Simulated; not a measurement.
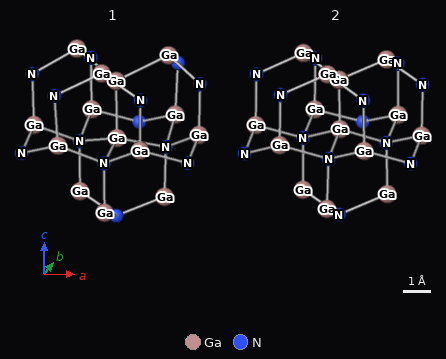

Two geometries of a defect cell of composition Ga49N47 (cell charge −1), drawn at one scale. One is the start of a relaxation, the other its converged end. The picture is a ball-and-stick view of the atoms within 4.2 Å of the atom that moves most (axes of the cell of the calculation (origin shifted)), seen slightly off an axis.

All numbers below come from an electronic-structure code, DFT, PBEsol, PAW, plane waves. Set-up: plane-wave cutoff 420 eV; k-point mesh 1 × 1 × 1; mesh shifted by (0.25, 0.25, 0.25); collinear spin; atoms relaxed in a fixed cell; force threshold 0.03 eV/Å; at most 80 steps.

Which one is relaxed?

Structure 1 is the relaxed one. Over 7 geometry steps the energy falls by 5.480 eV per cell of the calculation. The largest force component goes from 9.2 to 0.0028 eV/Å. The largest move is that of a Ga atom, 0.34 Å along −c. Largest moves by element: Ga 0.34 Å, N 0.18 Å. The cell stays as it was. Some distances before and after: Ga–Ga 1.897 → 2.201 Å, Ga–Ga 1.946 → 2.226 Å, Ga–Ga 1.967 → 2.244 Å, Ga–Ga 1.935 → 2.203 Å. Among the angles between lasting bonds that change: Ga–N–Ga 111.5° → 102.7°, Ga–N–Ga 107.1° → 114.7°, Ga–Ga–N 110.3° → 103.2°. Cost: 43 s on 1 × NVIDIA GB300 Max-Q with 8 threads of Arm Neoverse-V2, peak memory 2.3 GiB.

Limits of the set-up: the cell is charged, on a uniform background, and energies carry no finite-size correction.
